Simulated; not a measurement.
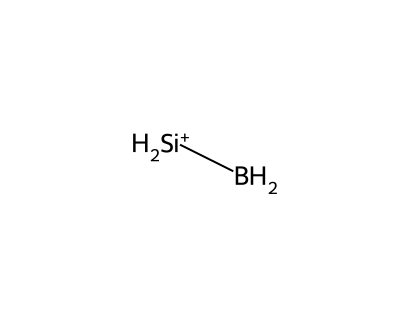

Charge +1, singlet. The computed structure is the end point of a PBE0-D4/def2-TZVP optimisation. No frequency run is at hand to confirm it as a minimum. Method: RKS PBE0-D4/def2-TZVPP.

### Give the HOMO–LUMO gap at this level.

5.91 eV.

### Estimate the HOMO energy (Kohn–Sham orbital).

−15.33 eV.

Timing: the PBE0-D4/def2-TZVPP run behind this (6 atoms in its input) needed 0.85 s of wall time on 2 threads of Arm Neoverse V2. The host was shared with other jobs. The program was a development build.
